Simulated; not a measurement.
# LaTe (Fm-3m): from the cell to its phonons

Aim: the vibrations of LaTe (Fm-3m), their spectra, and whether the structure is stable.

Main program and level: unnamed code; DFT PBEsol, scalar-relativistic, plane waves, PAW; PAW set soft_1.

### 1. Starting point

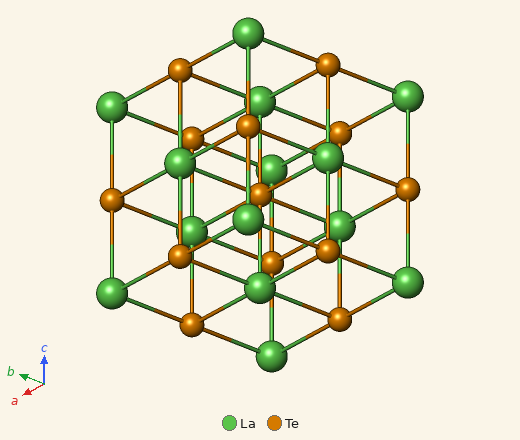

The starting structure, seen from a free direction (lanthanum green, tellurium orange). This picture shows the conventional cell, with its axes. Some periodic images of atoms are drawn too.

### 2. Bringing the structure to rest

The cell and atoms are relaxed, since residual forces and stress would shift the frequencies.

Contents of input.yaml:

```yaml
crystal:
  lattice:
    - [0.0, 3.218, 3.218]
    - [3.218, 0.0, 3.218]
    - [3.218, 3.218, 0.0]
  atoms:
    - { symbol: La, position: [0.0, 0.0, 0.0] }
    - { symbol: Te, position: [0.5, 0.5, 0.5] }
kpoints:
  mp_grid: { grid: [12, 12, 12] }
hamiltonian:
  xc: pbesol
  pseudopotentials: { kind: paw, paw: { folder: soft_1 }, xc_functional: pbe }
scf:
  occupations: { method: gaussian, width: 0.1 }
output:
  forces: true
  stress: true
  eigenvalues: true
relax:
  adjacent_minimum: "off"
  f_tol: 0.005
  max_steps: 80
  cell: { stress_tol: 0.05 }
```

On the command line:

```sh
> dft run input.yaml --threads 4 --pin off --max-ram 10240MiB --backend cpu --events-out ev --progress --plain --runs-dir out
```

Numbers of over 12 decimals in the logs are rounded to 6 here.

What it wrote:

```text
Engine: dft, aarch64-unknown-linux-gnu
Pseudopotentials: kind: paw
Pseudopotential: La, paw, valence charge 11, recommended cutoff 420 eV (normal), soft_1/La.paw
Pseudopotential: Te, paw, valence charge 16, recommended cutoff 420 eV (normal), soft_1/Te.paw
Functional definition: PBEsol
  exchange = pbesol_x
  correlation = pbesol_c
Crystal: 2 atoms, lattice volume = 66.648 Å³
Basis set: ecut = 420 eV, 1291 PW (Γ), exchange–correlation on 64×64×64 points (8 copies of the dense FFT grid, shifted against one another)
Bands: 18, of which v1, the nominal top of the filled ones, is band 14 counted from 1 (13 counted from 0)
Symmetry: 48 space group operations
Space group: Fm-3m (ITA 225), of the structure as read, at distance tolerance 4.1e-5 Å
k-points: 72 of 1728
Non-local potential: La, projectors of the file, l = 0: 3, l = 1: 2, l = 2: 2, l = 3: 3
Non-local potential: Te, projectors of the file, l = 0: 2, l = 1: 2, l = 2: 2, l = 3: 1
PAW form: soft (Blöchl's): semilocal exchange-correlation on the pseudo side does not see the compensation charge
PAW frozen core: La, regenerated for the run's functional, and the local potential with it (the file was generated under x = pbe(κ = 0.804, μ = 0.219515), c = pbe(β = 0.066725))
PAW frozen core: Te, regenerated for the run's functional, and the local potential with it (the file was generated under x = pbe(κ = 0.804, μ = 0.219515), c = pbe(β = 0.066725))
PAW one-centre angular grid: La, 590 points (default); XC on 64 Gauss nodes
PAW one-centre angular grid: Te, 590 points (default); XC on 64 Gauss nodes
Initial density: superposition of atomic densities (chi_scale 0.1, normalization cell, long waves kept (reshape's long-wave potential 0.00 eV rms))
Initial wavefunctions: pseudopotential atomic-orbital guess
Functional: x = pbesol(κ = 0.804, μ = 0.123457), c = pbesol(β = 0.046)
SCF iter   1: F=—  HF=-13066.982396 eV  |F-HF|=—  |Δ(HF+E_count)|=         —  Δρ=4.15e-2  dr2=2.71e0  ethr=3.10e-3  ⟨swp⟩=5.4  Hψ=5437  notcnv=0
preconditioner: auto → Kerker (q_TF=auto, 2.347 Å⁻¹)  [metal: Δε(μ)=0.069 eV  Ē_g=4.765 eV  σ=0.100 eV  W_gap=0.36  n_scr=14 (ndim 8)  ℏωp=13.6 eV  f_vac=0.000  D(μ)=2.32/eV (n_scr^D=14)]
SCF iter   2: F=—  HF=-13066.356799 eV  |F-HF|=—  |Δ(HF+E_count)|=   6.26e-1  Δρ=1.78e-2  dr2=3.12e-1  ethr=3.10e-3  ⟨swp⟩=4.9  Hψ=3709  notcnv=0
SCF iter   3: F=—  HF=-13066.288933 eV  |F-HF|=—  |Δ(HF+E_count)|=   6.79e-2  Δρ=7.91e-3  dr2=5.32e-2  ethr=1.15e-3  ⟨swp⟩=2.2  Hψ=1893  notcnv=0
SCF iter   4: F=—  HF=-13066.276460 eV  |F-HF|=—  |Δ(HF+E_count)|=   1.25e-2  Δρ=1.40e-3  dr2=2.10e-3  ethr=1.97e-4  ⟨swp⟩=2.2  Hψ=1973  notcnv=0
SCF iter   5: F=—  HF=-13066.276562 eV  |F-HF|=—  |Δ(HF+E_count)|=   1.02e-4  Δρ=6.30e-4  dr2=5.65e-4  ethr=7.78e-6  ⟨swp⟩=2.8  Hψ=2362  notcnv=0
SCF iter   6: F=—  HF=-13066.276425 eV  |F-HF|=—  |Δ(HF+E_count)|=   1.36e-4  Δρ=1.46e-4  dr2=1.48e-5  ethr=2.09e-6  ⟨swp⟩=2.6  Hψ=1922  notcnv=0
SCF iter   7: F=—  HF=-13066.276431 eV  |F-HF|=—  |Δ(HF+E_count)|=   5.97e-6  Δρ=4.75e-5  dr2=1.45e-6  ethr=5.48e-8  ⟨swp⟩=2.6  Hψ=2179  notcnv=0
SCF iter   8: F=—  HF=-13066.276431 eV  |F-HF|=—  |Δ(HF+E_count)|=   1.65e-7  Δρ=1.27e-5  dr2=1.04e-7  ethr=5.38e-9  ⟨swp⟩=2.2  Hψ=2087  notcnv=0
SCF iter   9: F=-13066.276431 eV  HF=-13066.276431 eV  |F-HF|=9.23e-9  |Δ(HF+E_count)|=   2.54e-8  Δρ=3.97e-6  dr2=1.11e-8  ethr=3.70e-10  ⟨swp⟩=6.1  Hψ=6942  notcnv=0
SCF 1 converged in 9 iterations: F = -13066.276431 eV  dr2 = 1.11e-8
  greatest PAW one-centre occupation: 0.998 electrons in one spin orbital (limit 2), on the Te atom at site 1 (counted from 0), in its partial waves of l = 2
relax step   1: F+E_penalty+E_count = -13066.27643122 eV  Δ(F+E_penalty+E_count) = +0.000e0 eV  max|allowed force component| = 2.445e-29 eV/Å  Δτ_max = 0.0000 Å  P = -1.261 GPa  Ω = 66.648 Å³  (9 SCF iters, dr2 threshold 1.00e-7 eV, accepted)
Crystal: 2 atoms, lattice volume = 64.177 Å³
Basis set: ecut = 420 eV, 1243 PW (Γ), exchange–correlation on 64×64×64 points (8 copies of the dense FFT grid, shifted against one another)
Initial density: handed on by an earlier stage of this run
Initial wavefunctions: those handed on with the density
iter 1 solved again at ethr=7.77e-6 eV; its pass at ethr=3.10e-3 eV (dr2=2.10e-3 eV) is discarded
SCF iter   1: F=—  HF=-13066.279846 eV  |F-HF|=—  |Δ(HF+E_count)|=         —  Δρ=1.37e-3  dr2=2.62e-3  ethr=7.77e-6  ⟨swp⟩=2.1  Hψ=10964  notcnv=0
preconditioner: auto → Kerker (q_TF=auto, 2.362 Å⁻¹)  [metal: Δε(μ)=0.033 eV  Ē_g=11.073 eV  σ=0.100 eV  W_gap=0.19  n_scr=14 (ndim 8)  ℏωp=18.0 eV  f_vac=0.000  D(μ)=1.16/eV (n_scr^D=8)]
SCF iter   2: F=—  HF=-13066.279203 eV  |F-HF|=—  |Δ(HF+E_count)|=   6.42e-4  Δρ=8.24e-4  dr2=7.73e-4  ethr=7.77e-6  ⟨swp⟩=2.0  Hψ=1566  notcnv=0
SCF iter   3: F=—  HF=-13066.278959 eV  |F-HF|=—  |Δ(HF+E_count)|=   2.44e-4  Δρ=1.61e-4  dr2=2.97e-5  ethr=2.86e-6  ⟨swp⟩=2.0  Hψ=1590  notcnv=0
SCF iter   4: F=—  HF=-13066.278953 eV  |F-HF|=—  |Δ(HF+E_count)|=   6.13e-6  Δρ=6.65e-5  dr2=5.19e-6  ethr=1.10e-7  ⟨swp⟩=2.2  Hψ=2296  notcnv=0
SCF iter   5: F=—  HF=-13066.278952 eV  |F-HF|=—  |Δ(HF+E_count)|=   6.40e-7  Δρ=1.99e-5  dr2=3.73e-7  ethr=1.92e-8  ⟨swp⟩=2.5  Hψ=1948  notcnv=0
SCF iter   6: F=-13066.278952 eV  HF=-13066.278952 eV  |F-HF|=1.69e-9  |Δ(HF+E_count)|=   4.08e-8  Δρ=6.55e-6  dr2=3.15e-8  ethr=7.41e-10  ⟨swp⟩=6.8  Hψ=6691  notcnv=0
SCF 2 converged in 6 iterations: F = -13066.278952 eV  dr2 = 3.15e-8
relax step   2: F+E_penalty+E_count = -13066.27895189 eV  Δ(F+E_penalty+E_count) = -2.521e-3 eV  max|allowed force component| = 4.181e-29 eV/Å  Δτ_max = 0.0000 Å  P = +1.049 GPa  Ω = 64.177 Å³  energy of the carried Pulay correction = +2.585e-4 eV  (6 SCF iters, dr2 threshold 2.00e-7 eV, accepted)
Crystal: 2 atoms, lattice volume = 65.276 Å³
iter 1 solved again at ethr=7.60e-7 eV; its pass at ethr=3.10e-3 eV (dr2=2.05e-4 eV) is discarded
SCF iter   1: F=—  HF=-13066.282430 eV  |F-HF|=—  |Δ(HF+E_count)|=         —  Δρ=6.17e-4  dr2=5.48e-4  ethr=7.60e-7  ⟨swp⟩=3.0  Hψ=11342  notcnv=0
eigensolver tolerance schedule calibrated: the retry pair's looser diagonalisation under-reported the residual by θ = 0.63 (0.17/decade); ethr = c·dr2/N_el runs at the constant in force after the calibration composes with the one it found (an armed cap, an earlier calibration), c = 3.3e-2
preconditioner: auto → Kerker (q_TF=auto, 2.355 Å⁻¹)  [metal: Δε(μ)=0.025 eV  Ē_g=11.065 eV  σ=0.100 eV  W_gap=0.14  n_scr=14 (ndim 8)  ℏωp=17.8 eV  f_vac=0.000  D(μ)=1.19/eV (n_scr^D=8)]
SCF iter   2: F=—  HF=-13066.282295 eV  |F-HF|=—  |Δ(HF+E_count)|=   1.35e-4  Δρ=3.71e-4  dr2=1.66e-4  ethr=6.76e-7  ⟨swp⟩=2.0  Hψ=1629  notcnv=0
SCF iter   3: F=—  HF=-13066.282243 eV  |F-HF|=—  |Δ(HF+E_count)|=   5.14e-5  Δρ=6.37e-5  dr2=4.65e-6  ethr=2.04e-7  ⟨swp⟩=2.7  Hψ=1803  notcnv=0
SCF iter   4: F=—  HF=-13066.282243 eV  |F-HF|=—  |Δ(HF+E_count)|=   1.18e-7  Δρ=2.80e-5  dr2=9.29e-7  ethr=5.74e-9  ⟨swp⟩=3.0  Hψ=2654  notcnv=0
SCF iter   5: F=-13066.282243 eV  HF=-13066.282243 eV  |F-HF|=2.50e-9  |Δ(HF+E_count)|=   1.25e-7  Δρ=7.40e-6  dr2=3.65e-8  ethr=2.47e-10  ⟨swp⟩=7.2  Hψ=7115  notcnv=0
SCF 3 converged in 5 iterations: F = -13066.282243 eV  dr2 = 3.65e-8
relax step   3: F+E_penalty+E_count = -13066.28224311 eV  Δ(F+E_penalty+E_count) = -3.291e-3 eV  max|allowed force component| = 2.419e-29 eV/Å  Δτ_max = 0.0000 Å  P = -0.038 GPa  Ω = 65.276 Å³  energy of the carried Pulay correction = +1.423e-4 eV  (5 SCF iters, dr2 threshold 2.00e-7 eV, accepted)
Initial wavefunctions: pseudopotential atomic-orbital guess (no wavefunctions were taken with the density)
iter 1 solved again at ethr=1.96e-7 eV; its pass at ethr=3.10e-3 eV (dr2=5.28e-5 eV) is discarded
SCF iter   1: F=—  HF=-13066.282100 eV  |F-HF|=—  |Δ(HF+E_count)|=         —  Δρ=1.72e-5  dr2=7.46e-8  ethr=1.96e-7  ⟨swp⟩=3.3  Hψ=10791  notcnv=0
preconditioner: auto → Kerker (q_TF=auto, 2.355 Å⁻¹)  [metal: Δε(μ)=0.026 eV  Ē_g=11.057 eV  σ=0.100 eV  W_gap=0.15  n_scr=14 (ndim 8)  ℏωp=17.8 eV  f_vac=0.000  D(μ)=1.19/eV (n_scr^D=8)]
SCF iter   2: F=—  HF=-13066.282102 eV  |F-HF|=—  |Δ(HF+E_count)|=   1.63e-6  Δρ=8.66e-6  dr2=2.47e-8  ethr=2.76e-10  ⟨swp⟩=2.3  Hψ=2341  notcnv=0
SCF iter   3: F=—  HF=-13066.282102 eV  |F-HF|=—  |Δ(HF+E_count)|=   8.69e-9  Δρ=2.44e-6  dr2=4.79e-9  ethr=9.16e-11  ⟨swp⟩=2.5  Hψ=2297  notcnv=0
SCF iter   4: F=—  HF=-13066.282102 eV  |F-HF|=—  |Δ(HF+E_count)|=  4.60e-10  Δρ=6.70e-7  dr2=4.24e-10  ethr=1.77e-11  ⟨swp⟩=2.0  Hψ=1627  notcnv=0
SCF iter   5: F=-13066.282102 eV  HF=-13066.282102 eV  |F-HF|=1.82e-12  |Δ(HF+E_count)|=  2.00e-11  Δρ=1.17e-7  dr2=5.63e-12  ethr=1.00e-12  ⟨swp⟩=5.0  Hψ=7384  notcnv=0
SCF 4 converged in 5 iterations: F = -13066.282102 eV  dr2 = 5.63e-12
relax step   4: F+E_penalty+E_count = -13066.28210176 eV  Δ(F+E_penalty+E_count) = +1.413e-4 eV  max|allowed force component| = 2.840e-29 eV/Å  Δτ_max = 0.0000 Å  P = -0.038 GPa  Ω = 65.276 Å³  stress off target by 3.85e-2 GPa  SCF on the basis re-selected at this cell (its energy is not comparable with the rows above)  (5 SCF iters)
basis re-selected at this cell: Δ(F+E_penalty+E_count) = +1.413e-4 eV, ΔP = +0.000 GPa vs the last step (what re-selecting the basis moved, of the pressure what is left beyond the Pulay correction that the steps carried, after the strain that the cell walked since its last selection, with what the two solves' SCF thresholds leave and, on support functions, any second-order correction that the steps lacked; it is no m [...]
SCF converged after 5 iterations
Free energy (F): -13066.282102 eV
Harris-Foulkes:  -13066.282102 eV  (|F-HF|=1.82e-12)
Internal energy: -13066.276170 eV  (E = F + TS)
E sigma→0 (E₀):  -13066.279136 eV
Entropy (-TS):   -0.005932 eV (-2.966 meV/atom)
Fermi energy:    11.621017 eV
--- Per-component energies (eV) ---
  E_band       = -275.541848
  E_kinetic    = 359.738136
  E_local      = -1963.744050  (includes V_loc(G=0)·N_el)
  E_nonlocal   = 160.097197
  E_hartree    = 946.320945
  E_xc         = -263.599565
  E_vxc        = -247.080324  (∫ρ·V_xc dr)
  E_paw        = -9926.446763  (= ΣΔE_a)
  E_vpaw       = -477.194797  (= ΣTr[D̂ρ^β])
  E_aug_tail   = 0.000082  (compensation charges beyond the density's cutoff)
  E_ewald      = -2379.186000
  E_core_change = 0.543847  (= ΣΔE_core)
  E_smearing   = -0.005932  (= −TS)
  E_closure    = -0.000000  (closes the sum)
  Σ components = -13066.282102   (vs F -13066.282102, Δ=0.00e0)
--- Forces (eV/Å), atoms counted from 1 ---
  atom   1  La    -0.00000000     0.00000000     0.00000000
  atom   2  Te     0.00000000     0.00000000     0.00000000
  max |Σ_I F_I| component: 4.42e-29 eV/Å
--- Stress (GPa, compression-positive) ---
       -0.038467      -0.000000      -0.000000
        0.000000      -0.038467       0.000000
       -0.000000      -0.000000      -0.038467
  P = ⅓ Tr σ = -0.0385 GPa (-0.385 kbar)
--- Band table (eV; the first three rows and the last of 72) ---
  k-point 0: bands = [... 10 lower, 9.3387, 9.3387, 9.3387, 11.5941, 11.5941, 11.5941, 12.2911, 12.2911]
  k-point 1: bands = [... 10 lower, 9.0022, 9.1495, 9.1495, 11.6126, 11.6855, 11.6855, 12.4725, 12.4725]
  k-point 2: bands = [... 10 lower, 8.2869, 8.7415, 8.7415, 11.6489, 11.9211, 11.9211, 12.7742, 12.7742]
  k-point 71: bands = [... 10 lower, 7.5762, 8.1280, 8.1280, 12.0847, 12.0847, 12.9500, 12.9500, 12.9980]
--- Relaxed structure (3 steps of the walk, 3 accepted, 1 SCFs on fresh bases) ---
  F+E_penalty+E_count = -13066.28210176 eV   max|allowed force component| = 2.840e-29 eV/Å   (the final SCF, on the basis selected at the relaxed cell)
  cell:  # Å, volume = 65.2756 Å³
    - [0, 3.195756, 3.195756]
    - [3.195756, 0, 3.195756]
    - [3.195756, 3.195756, 0]
  atoms:
    - { symbol: La, position: [0, 0, 0] }
    - { symbol: Te, position: [0.500000, 0.500000, 0.500000] }
```

It took 6.3 s on 4 threads of Arm Neoverse V1, shared host; peak memory 0.43 GiB.

The steps of the relaxation:

| step | energy less that of the first step (eV) | largest force component (eV/Å) | pressure (GPa) | volume (Å³) |
| --- | --- | --- | --- | --- |
| 1 | 0.0000 | 0.0000 | -1.26 | 66.65 |
| 2 | -0.0025 | 0.0000 | 1.05 | 64.18 |
| 3 | -0.0058 | 0.0000 | -0.04 | 65.28 |
| 4* | -0.0057 | 0.0000 | -0.04 | 65.28 |

Relaxation steps marked * repeat the geometry before them on a plane-wave basis chosen anew for their cell, so energy and pressure can jump there.

Forces are held to the 48 operations that the run works with; a distortion that breaks them can't arise in this run.

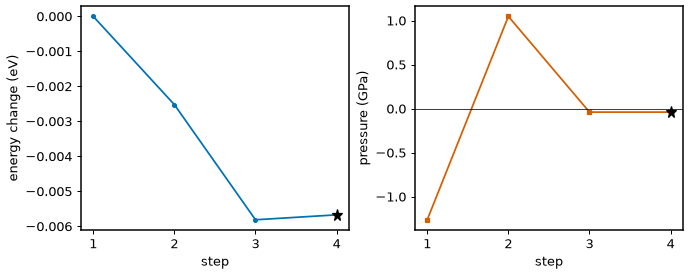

Energy and pressure along the relaxation. Stars mark steps on a basis chosen anew.

| conventional cell, symmetrised | before | after | change |
| --- | --- | --- | --- |
| a (Å) | 6.436 | 6.392 | -0.7 % |
| b (Å) | 6.436 | 6.392 | -0.7 % |
| c (Å) | 6.436 | 6.392 | -0.7 % |
| volume (Å³/atom) | 33.32 | 32.64 | -2.1 % |

Final coordinates:

```
La Te
1.0
     0.00000    3.19576    3.19576
     3.19576    0.00000    3.19576
     3.19576    3.19576    0.00000
La Te
1 1
Direct
  0.00000 0.00000 0.00000
  0.50000 0.50000 0.50000
```

Numbers from this step:

```yaml
pressure: -0.03847 GPa
volume_per_atom: 32.64 Å³
gap_on_the_k_mesh: 0 eV
```

In this step the volume went from 33.32 to 32.64 Å³/atom.

### 3. Tight relaxation

Phonons need a cell at rest on their own settings, so the relaxation is repeated with tight tolerances on forces and stress, using the mesh and the filling of the phonon run that follows.

input.yaml, the sections that differ from step 2:

```yaml
crystal:
  lattice:
    - [0.0, 3.1957556595, 3.1957556595]
    - [3.1957556595, 0.0, 3.1957556595]
    - [3.1957556595, 3.1957556595, 0.0]
  atoms:
    - { symbol: La, position: [0.0, 0.0, 0.0] }
    - { symbol: Te, position: [0.5, 0.5, 0.5] }
scf:
  occupations: { method: methfessel_paxton, width: 0.2 }
relax:
  adjacent_minimum: "off"
  f_tol: 0.001
  max_steps: 60
  cell: { stress_tol: 0.01 }
# kpoints, hamiltonian, output: as in step 2
```

What it wrote:

```text
[...]
Crystal: 2 atoms, lattice volume = 65.276 Å³
Basis set: ecut = 420 eV, 1243 PW (Γ), exchange–correlation on 64×64×64 points (8 copies of the dense FFT grid, shifted against one another)
Bands: 18, of which v1, the nominal top of the filled ones, is band 14 counted from 1 (13 counted from 0)
Symmetry: 48 space group operations
[...]
k-points: 72 of 1728
[...]
k-point 71: bands = [... 10 lower, 7.5860, 8.1392, 8.1392, 12.0951, 12.0951, 12.9603, 12.9603, 13.0084]
--- Relaxed structure (3 steps of the walk, 3 accepted, 1 SCFs on fresh bases) ---
[...]
cell:  # Å, volume = 65.2202 Å³
    - [0, 3.194852, 3.194852]
    - [3.194852, 0, 3.194852]
    - [3.194852, 3.194852, 0]
  atoms:
    - { symbol: La, position: [0, 0, 0] }
    - { symbol: Te, position: [0.5, 0.5, 0.5] }
[key lines of the parts left out:]
SCF converged after 6 iterations
Free energy (F): -13066.278481 eV
Fermi energy:    11.624632 eV
P = ⅓ Tr σ = -0.0001 GPa (-0.001 kbar)
```

Run time: 6.1 s. Hardware: 4 threads; peak memory 0.44 GiB; 22 s of CPU time.

Little changed from the start: no atom moved by 0.005 Å and no cell edge by 0.1 %.

Numbers from this step:

```yaml
pressure: -1.15e-4 GPa
volume_per_atom: 32.61 Å³
```

The forces vanish by symmetry and the pressure is 0.000 GPa, within the tolerances set. The cell now holds 32.61 Å³/atom.

### 4. Linear response at the zone centre

The zone centre comes first: it holds the modes that light can see, as far as symmetry allows. No field response is asked, since the mesh shows no gap.

input.yaml, the sections that differ from step 3:

```yaml
crystal:
  lattice:
    - [0.0, 3.1948516099, 3.1948516099]
    - [3.1948516099, 0.0, 3.1948516099]
    - [3.1948516099, 3.1948516099, 0.0]
  atoms:
    - { symbol: La, position: [0.0, 0.0, 0.0] }
    - { symbol: Te, position: [0.5, 0.5, 0.5] }
output:
  eigenvalues: true
phonons:
  method: dfpt
# kpoints, hamiltonian, scf: as in step 3
# relax: removed
```

What it wrote:

```text
[...]
Crystal: 2 atoms, lattice volume = 65.220 Å³
Basis set: ecut = 420 eV, 1243 PW (Γ), exchange–correlation on 64×64×64 points (8 copies of the dense FFT grid, shifted against one another)
Bands: 18, of which v1, the nominal top of the filled ones, is band 14 counted from 1 (13 counted from 0)
Symmetry: 48 space group operations
k-points: 163 of 1728 (irreducible under 8 space group operations, time reversal used)
[...]
SCF iter   1: F=—  HF=-13066.974040 eV  |F-HF|=—  |Δ(HF+E_count)|=         —  Δρ=4.09e-2  dr2=2.59e0  ethr=3.10e-3  ⟨swp⟩=7.8  Hψ=52154  notcnv=0  defer=7
automatic band count: the SCF goes on with 22 bands, as 18 were too few: they end inside the smearing window of the response
[...]
SCF iter   2: F=—  HF=-13066.545532 eV  |F-HF|=—  |Δ(HF+E_count)|=   4.29e-1  S|Δr|=    0.00e0  Δρ=2.60e-2  dr2=1.05e0  ethr=3.10e-3  ⟨swp⟩=2.0  Hψ=7091  notcnv=0  defer=582
[...]
SCF iter  11: F=-13066.278481 eV  HF=-13066.278481 eV  |F-HF|=1.82e-12  |Δ(HF+E_count)|=  9.09e-12  S|Δr|=    0.00e0  Δρ=2.71e-8  dr2=5.23e-13  ethr=1.00e-12  ⟨swp⟩=15.0  Hψ=28751  notcnv=0
SCF 1 converged in 11 iterations: F = -13066.278481 eV  dr2 = 5.23e-13
[...]
DFPT response loops at Γ: preconditioner auto → Kerker (q_TF=auto, 2.355 Å⁻¹) (partly filled bands, converged f_vac=0.000); β = 1.00, the filter's whole step (`scf.mixing.beta` (0.50) is not read by the response loops under this deck's `scf.mixing.preconditioner`; to damp them name `kerker` or `kerker_dos`, under which they read `scf.mixing.beta`, and type it under 1.00, their step now; both keys bind the ground state too); Broyden in place of MSR1
SCF converged after 11 iterations
[...]
Free energy (F): -13066.278481 eV
[...]
Internal energy: -13066.280337 eV  (E = F + TS)
E sigma→0 (E₀):  -13066.278945 eV
Entropy (-TS):   0.001856 eV (0.928 meV/atom)
Fermi energy:    11.624632 eV
[...]
--- Band table (eV; the first three rows and the last of 163) ---
  k-point 0: bands = [... 10 lower, 9.3501, 9.3501, 9.3501, 11.6044, 11.6044, 11.6044, 12.3023, 12.3023, ... 12 higher]
  k-point 1: bands = [... 10 lower, 9.0134, 9.1607, 9.1607, 11.6229, 11.6959, 11.6959, 12.4837, 12.4837, ... 12 higher]
  k-point 2: bands = [... 10 lower, 8.2976, 8.7521, 8.7521, 11.6592, 11.9316, 11.9316, 12.7851, 12.7851, ... 12 higher]
  k-point 162: bands = [... 10 lower, 7.5860, 8.1392, 8.1392, 12.0951, 12.0951, 12.9603, 12.9603, 13.0084, ... 12 higher]
--- Phonons (Γ-DFPT): 2 representative perturbations + reference, on 163 of 1728 k-points (Σ response iterations 6) ---
  k mesh reduced under 8 symmetry operations, with k and −k counted as one. Each operation leaves every solved perturbation unchanged. A smaller set is not used because it would not reduce the number of displacements times k-points to solve
  ASR residual: 1.702e-4 → 0.000e0 eV/Å²; symmetrization residual: 3.086e-5 eV/Å²
  ASR residual per site (eV/Å²): 1.70e-4 9.94e-5
  Γ frequencies (cm⁻¹): 0.00 0.00 0.00 156.45 156.45 156.45
  non-analytic LO–TO correction: not included (Born effective charges unavailable; polar crystals: no LO–TO splitting at Γ)
```

Run time: 20 s. Hardware: 4 threads; peak memory 1 GiB; 76 s of CPU time.

This step gave:

```
sum-rule residual before enforcement                    : 1.70e-4 eV/Å²
point group                                             : m-3m
highest optical mode at the zone centre (no LO-TO term) : 156.4 cm⁻¹
lowest optical zone-centre mode                         : 156.4 cm⁻¹
```

Patterns of degenerate modes are one choice out of their space. Modes at Γ, with each element's share of the kinetic energy:

| mode | frequency (cm⁻¹) | symmetry | La % | Te % |
| --- | --- | --- | --- | --- |
| 1 | 0.0 | acoustic | 52 | 48 |
| 2 | 0.0 | acoustic | 52 | 48 |
| 3 | 0.0 | acoustic | 52 | 48 |
| 4 | 156.4 | T1u | 48 | 52 |
| 5 | 156.4 | T1u | 48 | 52 |
| 6 | 156.4 | T1u | 48 | 52 |

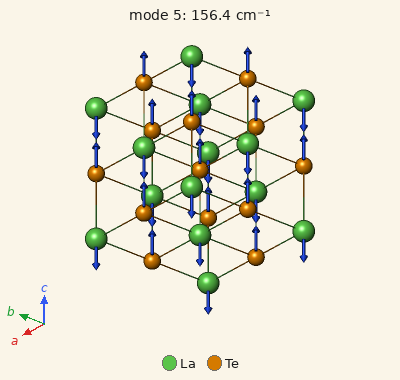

Displacement patterns of mode 5 at Γ; arrows are exaggerated. Some periodic images of atoms are drawn too.

Before it was imposed, the acoustic sum rule was missed by 1.7e-4 eV/Å². Small misses are needed for a sound result but don't prove that mesh and cutoff are converged. The lowest optical mode is real, 156 cm⁻¹.

(Part 1 of 2 ends here.)

[Logs are printed without paths, hosts, clocks, repeated set-up lines and the standing remarks that a program may print on its own settings, such as how far it seeks lower states.]

[Hosts, paths, dates, database ids (printed as entryN), source tags and the programs' standing remarks are cut or masked in the printed files.]
